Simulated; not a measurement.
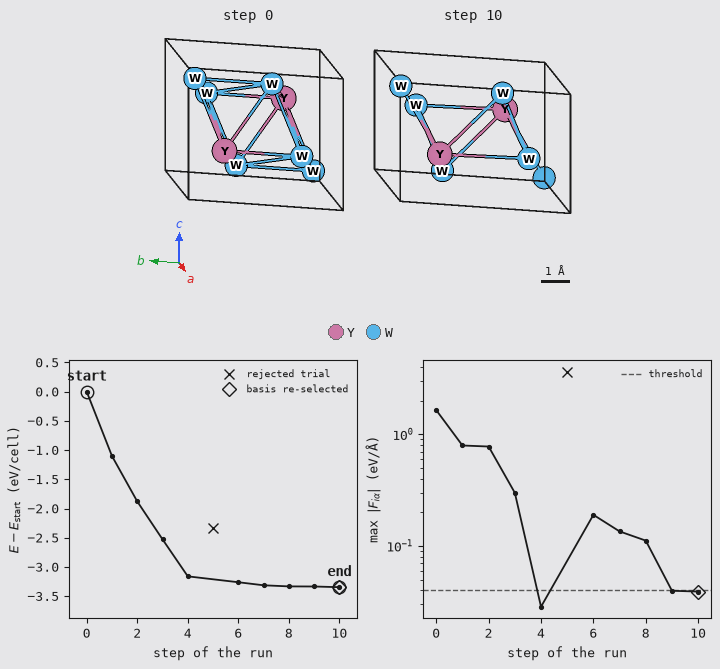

First and last geometry of a relaxation of solid YW$_{3}$ (built on the Ni3Sn (D0_19)_194 type) (coarse preliminary run), with the history of the run. The picture is a ball-and-stick view of the cell of the calculation, seen from a free direction.

Case: Ni3Sn (D0_19) type (P6_3/mmc, No. 194).

Theory: DFT r2SCAN, scalar-relativistic, plane waves, PAW.

The input:
```yaml
crystal:
  lattice:
    - [6.0200761476, 0.0, 0.0]
    - [-3.0100380738, 5.2135388766, 0.0]
    - [0.0, 0.0, 4.83203996]
  atoms:
    - { symbol: "Y", position: [0.3333333333, 0.6666666667, 0.25] }
    - { symbol: "Y", position: [0.6666666667, 0.3333333333, 0.75] }
    - { symbol: W, position: [0.833, 0.666, 0.25] }
    - { symbol: W, position: [0.167, 0.833, 0.75] }
    - { symbol: W, position: [0.334, 0.167, 0.25] }
    - { symbol: W, position: [0.167, 0.334, 0.75] }
    - { symbol: W, position: [0.833, 0.167, 0.25] }
    - { symbol: W, position: [0.666, 0.833, 0.75] }
basis:
  ecutwfc: 500
kpoints:
  mp_grid: { grid: [3, 3, 4] }
hamiltonian:
  xc: r2scan
scf:
  occupations: { method: gaussian, width: 0.1 }
  lower_state_search: "off"
output:
  forces: true
  stress: true
  eigenvalues: true
relax:
  adjacent_minimum: "off"
  f_tol: 0.04
  max_steps: 70
  cell: { stress_tol: 0.4 }
```

Run as
```bash
dft run input.yaml --threads 1 --pin off --max-ram 2560MiB --backend cpu --events-out ev --progress --plain --runs-dir out
```

Question: What do the curves and the structures tell?

Answer: It converged. The energy falls by 3.346 eV per cell of the calculation in 8 accepted moves (10 points after the start). The largest force component goes from 1.6 to 0.039 eV/Å. The pressure goes from −4.87 to 0.21 GPa. The line search rejected the trial step at point 5 of the run, counted from 0. At 1 point the geometry stayed and the basis and grid were re-selected for the new cell (energy shift of 11.9 meV per cell of the calculation at most each time). The largest moves relative to the cell, 0.38 Å, are those of W3, W4, W5, W6, W7 and W8. W8 goes along [2 1 0]. Y stays in place. Cell: a = b 6.020 → 6.630 Å (+10.1 %), c 4.832 → 4.367 Å (−9.6 %). Volume +9.6 %. Some distances before and after: W3–W5 3.004 → 3.962 Å, W3–W5 (another image) 3.016 → 2.667 Å, Y1–W3 3.010 → 3.336 Å, W3–W4 2.978 → 2.672 Å. Near contacts open: W3–W5 (3.00 → 3.96 Å), W3–W7 (3.00 → 3.96 Å), W4–W6 (3.00 → 3.96 Å), W4–W8 (3.00 → 3.96 Å). The space group stays P6_3/mmc (No. 194). The run took 2.2 min on 1 thread of Arm Neoverse V2, with other jobs on the host, peak memory 0.81 GiB.

| step | E − E(0), meV/atom | largest force component, eV/Å | pressure, GPa | volume, Å³/atom | note |
| --- | --- | --- | --- | --- | --- |
| 0 | 0.00 | 1.6444 | -4.87 | 18.957 |  |
| 1 | -137.72 | 0.7933 | 18.04 | 17.752 |  |
| 2 | -234.84 | 0.7764 | -3.12 | 19.681 |  |
| 3 | -315.92 | 0.2991 | -0.02 | 20.185 |  |
| 4 | -395.06 | 0.0285 | 0.86 | 20.238 |  |
| 5 | -291.35 | 3.6007 | 11.93 | 21.135 | rejected |
| 6 | -407.67 | 0.1898 | -2.27 | 20.931 |  |
| 7 | -414.19 | 0.1349 | -0.05 | 20.597 |  |
| 8 | -416.57 | 0.1115 | 0.85 | 20.721 |  |
| 9 | -416.78 | 0.0396 | 0.22 | 20.779 |  |
| 10 | -418.26 | 0.0390 | 0.21 | 20.779 | same geometry, new basis |
